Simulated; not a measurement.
**Geometry relaxation, with input and output: C4H14N2Si (charge +1) (part 1 of 2)**

C4H14N2Si, charge +1, multiplicity 2, computed with HF/STO-3G, UHF.

The geometry was optimised with HF/STO-3G.

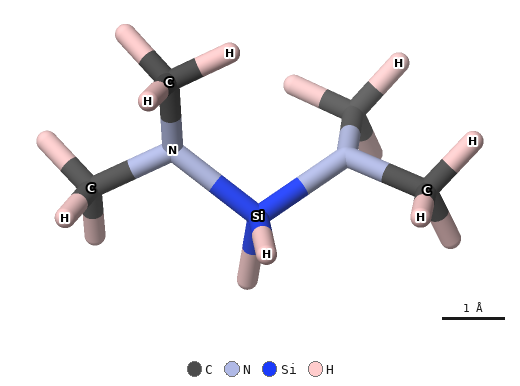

The input geometry (stick view, seen at a tilt). Bond lengths as drawn: C–H 1.09 to 1.10 Å, C–N 1.47 Å, H–Si 1.43 Å and N–Si 1.74 Å.

Input:
```yaml
crystal:
  periodic: [false, false, false]
  atoms:
    - {symbol: C, position_ang: [1.007957, -1.996823, -1.636452]}
    - {symbol: "N", position_ang: [0.650127, -0.704174, -1.027593]}
    - {symbol: C, position_ang: [0.715811, 0.396558, -2.005361]}
    - {symbol: Si, position_ang: [-0.679786, -0.677238, 0.101401]}
    - {symbol: N, position_ang: [-0.548986, 0.804918, 1.012513]}
    - {symbol: C, position_ang: [-1.739816, 1.267726, 1.745601]}
    - {symbol: C, position_ang: [0.683876, 0.997852, 1.796595]}
    - {symbol: H, position_ang: [0.309037, -2.318722, -2.416189]}
    - {symbol: H, position_ang: [1.037241, -2.773774, -0.873397]}
    - {symbol: H, position_ang: [1.997879, -1.936827, -2.090202]}
    - {symbol: H, position_ang: [0.499877, 1.341304, -1.508091]}
    - {symbol: H, position_ang: [1.716123, 0.461688, -2.435014]}
    - {symbol: H, position_ang: [0.007840, 0.280653, -2.832949]}
    - {symbol: H, position_ang: [-0.565821, -1.850303, 0.903632]}
    - {symbol: H, position_ang: [-1.959508, -0.665548, -0.526944]}
    - {symbol: H, position_ang: [-1.620530, 2.312758, 2.033893]}
    - {symbol: H, position_ang: [-1.937615, 0.696316, 2.659092]}
    - {symbol: H, position_ang: [-2.621368, 1.195606, 1.109653]}
    - {symbol: H, position_ang: [1.546133, 0.696969, 1.202935]}
    - {symbol: H, position_ang: [0.696953, 0.421517, 2.727845]}
    - {symbol: H, position_ang: [0.804599, 2.049532, 2.059013]}
basis:
  gaussian: {orbitals: STO-3G}
total_charge: 1
magnetization: {spin_polarized: true, initial_magnetization: 1}
hamiltonian: {xc: hf}
relax: {}
```

Hardware: 1 thread of AMD EPYC (Zen 5), 64 GiB of memory available, shared host.

Launch command:
```bash
dft run job.yaml --threads 1 --pin off --max-ram 3480MiB --events-out events.jsonl --progress --plain --runs-dir runs
```

The program's output:
```
The last accepted step is kept in runs//last_step.txt (removed where the run ends without a failure and the disk answers)
Functional definition: HF
  name "HF"
  exchange = exact_x
  correlation = 0
787 factors; integrals over basis functions are off by at most 1.3e-5 eV
mean field evaluation 1: about -14983.1958 eV, gradient 1.3e1 eV
mean field evaluation 2: about -14983.5105 eV, gradient 1.3e1 eV
mean field evaluation 4: about -14985.1914 eV, gradient 1.6e0 eV
mean field evaluation 8: about -14985.2564 eV, gradient 6.1e-1 eV
mean field evaluation 16: about -14981.2015 eV, gradient 2.5e1 eV
mean field evaluation 32: about -14984.4764 eV, gradient 1.5e0 eV
mean field -14986.09122219 eV, -550.7286944781 hartree, gradient 2.5e-5 eV, S^2 0.762893; 1 other end points of the search recorded, 0 dependent functions left out
the calculation of the forces begins
reference -14986.09122219 eV, -550.7286944781 hartree; 33, 32 occupied and 20, 21 virtual orbitals, 787 factors
relax step   1: F+E_penalty+E_count = -14986.09122219 eV  Δ(F+E_penalty+E_count) = +0.000e0 eV  max|allowed force component| = 4.251e0 eV/Å  Δτ_max = 0.0000 Å  (80 SCF iters, accepted)
these checks for a lower state are left out or cut short: starts, cluster_reference, orbital_swaps, neighbouring_geometries, increment
787 factors; integrals over basis functions are off by at most 1.7e-5 eV
mean field -14986.80817939 eV, -550.7550421693 hartree, gradient 1.4e-5 eV, S^2 0.765765; 1 other end points of the search recorded, 0 dependent functions left out
[... from here on the field's lines of each further geometry are left out, up to the last ...]
relax step   2: F+E_penalty+E_count = -14986.80817939 eV  Δ(F+E_penalty+E_count) = -7.170e-1 eV  max|allowed force component| = 1.363e0 eV/Å  Δτ_max = 0.1947 Å  (64 SCF iters, accepted)
relax step   3: F+E_penalty+E_count = -14986.91017735 eV  Δ(F+E_penalty+E_count) = -1.020e-1 eV  max|allowed force component| = 4.083e-1 eV/Å  Δτ_max = 0.1334 Å  (67 SCF iters, accepted)
relax step   4: F+E_penalty+E_count = -14986.95309503 eV  Δ(F+E_penalty+E_count) = -4.292e-2 eV  max|allowed force component| = 4.191e-1 eV/Å  Δτ_max = 0.1750 Å  (68 SCF iters, accepted)
relax step   5: F+E_penalty+E_count = -14986.97817411 eV  Δ(F+E_penalty+E_count) = -2.508e-2 eV  max|allowed force component| = 4.452e-1 eV/Å  Δτ_max = 0.1501 Å  (67 SCF iters, accepted)
relax step   6: F+E_penalty+E_count = -14987.00108557 eV  Δ(F+E_penalty+E_count) = -2.291e-2 eV  max|allowed force component| = 4.007e-1 eV/Å  Δτ_max = 0.1599 Å  (66 SCF iters, accepted)
relax step   7: F+E_penalty+E_count = -14987.01983878 eV  Δ(F+E_penalty+E_count) = -1.875e-2 eV  max|allowed force component| = 3.144e-1 eV/Å  Δτ_max = 0.1445 Å  (66 SCF iters, accepted)
relax step   8: F+E_penalty+E_count = -14987.03276444 eV  Δ(F+E_penalty+E_count) = -1.293e-2 eV  max|allowed force component| = 2.906e-1 eV/Å  Δτ_max = 0.1609 Å  (67 SCF iters, accepted)
relax step   9: F+E_penalty+E_count = -14987.04354424 eV  Δ(F+E_penalty+E_count) = -1.078e-2 eV  max|allowed force component| = 2.493e-1 eV/Å  Δτ_max = 0.0978 Å  (69 SCF iters, accepted)
relax step  10: F+E_penalty+E_count = -14987.05435435 eV  Δ(F+E_penalty+E_count) = -1.081e-2 eV  max|allowed force component| = 1.536e-1 eV/Å  Δτ_max = 0.0908 Å  (72 SCF iters, accepted)
relax step  11: F+E_penalty+E_count = -14987.06048233 eV  Δ(F+E_penalty+E_count) = -6.128e-3 eV  max|allowed force component| = 1.081e-1 eV/Å  Δτ_max = 0.1215 Å  (70 SCF iters, accepted)
relax step  12: F+E_penalty+E_count = -14987.06383079 eV  Δ(F+E_penalty+E_count) = -3.348e-3 eV  max|allowed force component| = 1.578e-1 eV/Å  Δτ_max = 0.1477 Å  (69 SCF iters, accepted)
relax step  13: F+E_penalty+E_count = -14987.06569522 eV  Δ(F+E_penalty+E_count) = -1.864e-3 eV  max|allowed force component| = 8.953e-2 eV/Å  Δτ_max = 0.0532 Å  (55 SCF iters, accepted)
relax step  14: F+E_penalty+E_count = -14987.06698769 eV  Δ(F+E_penalty+E_count) = -1.292e-3 eV  max|allowed force component| = 3.950e-2 eV/Å  Δτ_max = 0.0744 Å  (56 SCF iters, accepted)
relax step  15: F+E_penalty+E_count = -14987.06776030 eV  Δ(F+E_penalty+E_count) = -7.726e-4 eV  max|allowed force component| = 3.557e-2 eV/Å  Δτ_max = 0.0801 Å  (55 SCF iters, accepted)
relax step  16: F+E_penalty+E_count = -14987.06804700 eV  Δ(F+E_penalty+E_count) = -2.867e-4 eV  max|allowed force component| = 3.080e-2 eV/Å  Δτ_max = 0.0463 Å  (57 SCF iters, accepted)
relax step  17: F+E_penalty+E_count = -14987.06822089 eV  Δ(F+E_penalty+E_count) = -1.739e-4 eV  max|allowed force component| = 1.218e-2 eV/Å  Δτ_max = 0.0306 Å  (55 SCF iters, accepted)
the calculation of the forces begins
reference -14987.06827035 eV, -550.7646003356 hartree; 33, 32 occupied and 20, 21 virtual orbitals, 790 factors
relax step  18: F+E_penalty+E_count = -14987.06827035 eV  Δ(F+E_penalty+E_count) = -4.945e-5 eV  max|allowed force component| = 6.555e-3 eV/Å  Δτ_max = 0.0086 Å  (59 SCF iters, accepted)
```

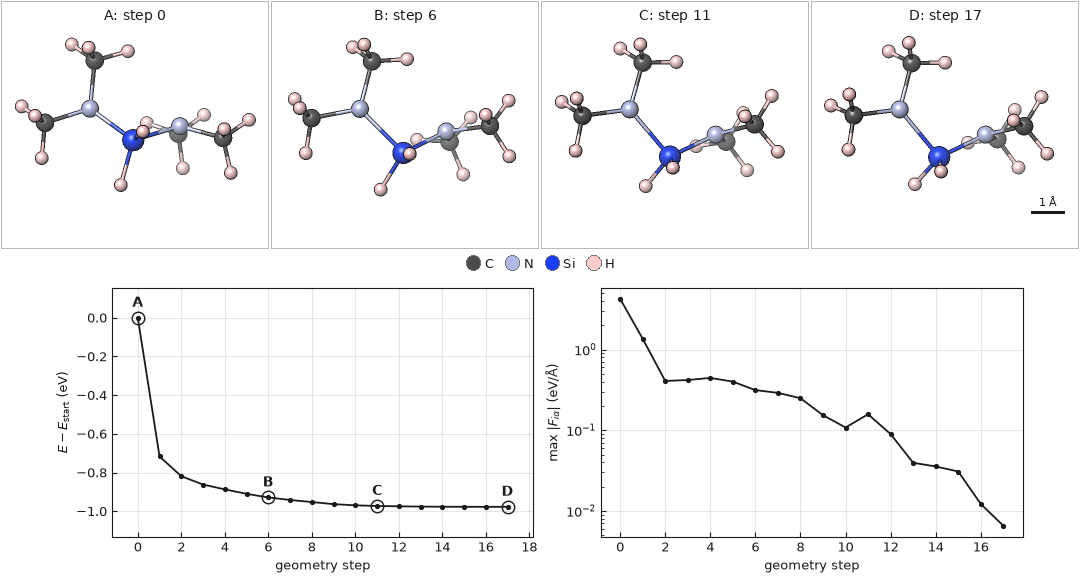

Frames of the relaxation (ball-and-stick view, seen at a tilt) above the curves, on which the letters mark them (the first geometry is step 0 here and step 1 in the log).

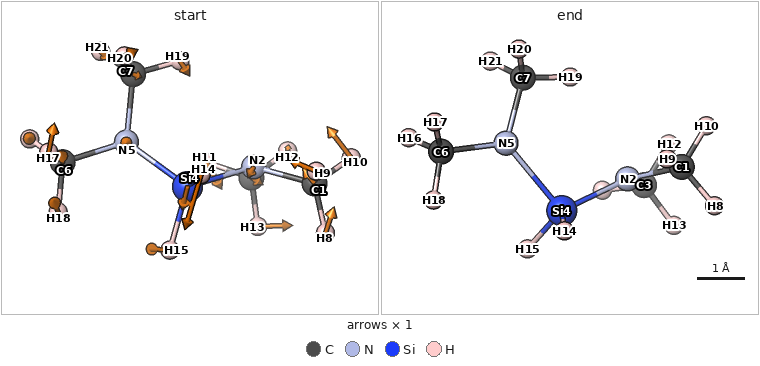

Before (left) and after (right) the relaxation, at one scale (ball-and-stick view, seen at a tilt). The orange arrows give the displacements, at true length. H14 moves most after the best rigid fit: 1.35 Å. Largest moves by element: H 1.35 Å, Si 0.70 Å, C 0.59 Å, N 0.35 Å. Among the contacts that change: Si4–N5 1.745 → 1.894 Å, N2–Si4 1.745 → 1.692 Å, N5–C6 1.473 → 1.500 Å, C1–N2 1.473 → 1.478 Å. Among the angles that change: N5–Si4–H14 113.5° → 99.9°, N2–Si4–H14 106.9° → 116.0°, H14–Si4–H15 109.1° → 116.3°. Over 17 geometry steps the energy falls by 0.977 eV. Largest force component: 4.3 eV/Å at the start, 0.0066 eV/Å at the end. (Atoms are counted from 1 in the order of the input.)

```
790 factors; integrals over basis functions are off by at most 3.2e-5 eV
mean field -14987.06827035 eV, -550.7646003356 hartree, gradient 1.3e-5 eV, S^2 0.766134; 2 other end points of the search recorded, 0 dependent functions left out
the calculation of the forces begins
reference -14987.06827035 eV, -550.7646003356 hartree; 33, 32 occupied and 20, 21 virtual orbitals, 790 factors
Total energy: -14987.06827035 eV, -550.7646003356 hartree
Atom 0 at     1.120375    -1.864934    -1.181195 Å, force     0.000312    -0.001957    -0.001162 eV/Å
Atom 1 at     0.387003    -0.581915    -1.189511 Å, force     0.004175     0.003910     0.002087 eV/Å
Atom 2 at     0.714303     0.267537    -2.353753 Å, force    -0.001011    -0.001741    -0.000662 eV/Å
Atom 3 at    -1.076581    -0.404004    -0.358750 Å, force    -0.002246     0.000124     0.001314 eV/Å
Atom 4 at    -0.624634     0.548747     1.214274 Å, force     0.003307     0.001444    -0.001533 eV/Å
Atom 5 at    -1.654922     0.932068     2.235375 Å, force     0.002899    -0.004362    -0.006555 eV/Å
Atom 6 at     0.774277     0.979668     1.538773 Å, force    -0.003405    -0.002419     0.000999 eV/Å
Atom 7 at     0.851932    -2.494778    -2.033292 Å, force     0.000434     0.000188     0.000567 eV/Å
Atom 8 at     0.909851    -2.418538    -0.267181 Å, force     0.000254    -0.000942     0.001104 eV/Å
Atom 9 at     2.194088    -1.678261    -1.226139 Å, force    -0.000042    -0.000577    -0.000310 eV/Å
Atom 10 at     0.213106     1.231328    -2.275608 Å, force    -0.000119     0.001739     0.000739 eV/Å
Atom 11 at     1.789760     0.445440    -2.391982 Å, force     0.000255     0.000293    -0.000660 eV/Å
Atom 12 at     0.416217    -0.198648    -3.296375 Å, force    -0.000243     0.000054    -0.001807 eV/Å
Atom 13 at    -1.615039    -1.588199     0.217571 Å, force    -0.001039     0.000590     0.000008 eV/Å
Atom 14 at    -2.014334     0.499466    -0.932061 Å, force    -0.000665    -0.000368    -0.000018 eV/Å
Atom 15 at    -1.684182     2.021211     2.306532 Å, force     0.000292     0.002876     0.001601 eV/Å
Atom 16 at    -1.365382     0.510168     3.199534 Å, force    -0.000289    -0.000201     0.006005 eV/Å
Atom 17 at    -2.629749     0.549757     1.935541 Å, force    -0.003549     0.000049    -0.000148 eV/Å
Atom 18 at     1.432890     0.674767     0.726325 Å, force     0.000541    -0.000490    -0.001638 eV/Å
Atom 19 at     1.074729     0.504450     2.474574 Å, force     0.000193     0.000826     0.000870 eV/Å
Atom 20 at     0.786316     2.064658     1.657329 Å, force    -0.000054     0.000964    -0.000800 eV/Å
Dipole moment:    -0.422571     0.309165     0.706213 e Å
```

Trajectory as extended XYZ (Å, eV, eV/Å), 11 of the 18 frames kept, from step=1 to step=18:
```
21
Properties=species:S:1:pos:R:3:forces:R:3 step=1 energy=-14986.09122
C     1.0080   -1.9968   -1.6365    0.0078  -0.5117   0.0391
N     0.6501   -0.7042   -1.0276   -0.1378   0.6020   0.6080
C     0.7158    0.3966   -2.0054   -0.0989   0.2553  -0.2405
Si   -0.6798   -0.6772    0.1014    0.0034  -3.8847  -4.2508
N    -0.5490    0.8049    1.0125    0.0116   0.2077   3.0420
C    -1.7398    1.2677    1.7456   -1.9838   1.5636   0.1211
C     0.6839    0.9979    1.7966    2.2803   1.0705   0.1911
H     0.3090   -2.3187   -2.4162   -0.0146   0.1074   0.0576
H     1.0372   -2.7738   -0.8734    0.0234  -0.0088   0.0159
H     1.9979   -1.9368   -2.0902   -0.0148   0.1141   0.0611
H     0.4999    1.3413   -1.5081    0.0446   0.0876  -0.0666
H     1.7161    0.4617   -2.4350   -0.0085  -0.0337   0.0686
H     0.0078    0.2807   -2.8329    0.0094  -0.0093   0.0639
H    -0.5658   -1.8503    0.9036    0.0291   0.5399   0.7543
H    -1.9595   -0.6655   -0.5269   -0.1259   0.5131   0.3370
H    -1.6205    2.3128    2.0339    0.2026   0.0212  -0.0291
H    -1.9376    0.6963    2.6591    0.5923  -0.3401  -0.2070
H    -2.6214    1.1956    1.1097    0.0341  -0.0780  -0.1286
H     1.5461    0.6970    1.2029   -0.0174  -0.0963  -0.1636
H     0.6970    0.4215    2.7278   -0.6371  -0.1869  -0.2268
H     0.8046    2.0495    2.0590   -0.1997   0.0670  -0.0465
21
Properties=species:S:1:pos:R:3:forces:R:3 step=3 energy=-14986.91018
C     1.0790   -1.9817   -1.6188    0.1197   0.0304  -0.0279
N     0.6300   -0.6961   -1.0211   -0.2289  -0.1406   0.0807
C     0.6774    0.4149   -2.0013   -0.0150   0.0319  -0.0415
Si   -0.7646   -0.8161   -0.0011    0.0348  -0.2762  -0.2093
N    -0.5868    0.6022    1.1896    0.0138   0.4083   0.2658
C    -1.7739    1.3139    1.7847    0.1513  -0.0296   0.0363
C     0.7473    0.9596    1.7882   -0.0523  -0.0593  -0.0284
H     0.4215   -2.3264   -2.4249    0.0608   0.0550   0.0662
H     1.1205   -2.7568   -0.8543    0.0072   0.0153   0.0145
H     2.0811   -1.8594   -2.0326   -0.0598   0.0224   0.0377
H     0.4366    1.3591   -1.5127   -0.0127  -0.0132  -0.0054
H     1.6876    0.4945   -2.4035   -0.0263  -0.0092   0.0131
H    -0.0103    0.2764   -2.8407    0.0031  -0.0051   0.0222
H    -0.6884   -1.9227    0.8952   -0.0590  -0.0001  -0.1305
H    -2.0627   -0.5794   -0.5468    0.1119   0.0735   0.0641
H    -1.5114    2.3564    1.9885   -0.0385  -0.1870  -0.0236
H    -2.0258    0.7992    2.7200    0.0004   0.1192  -0.1143
H    -2.6109    1.2599    1.0880    0.0024  -0.0043   0.0423
H     1.5353    0.6266    1.1079   -0.0598   0.0064   0.0988
H     0.8196    0.4361    2.7493    0.0566   0.0931  -0.1305
H     0.7989    2.0398    1.9464   -0.0097  -0.1309  -0.0303
```

The run behind this (21 atoms in its input) took 31 s on one thread of AMD EPYC 9R45 (Zen 5). The machine was shared, so the time is rough. The program was a development build.
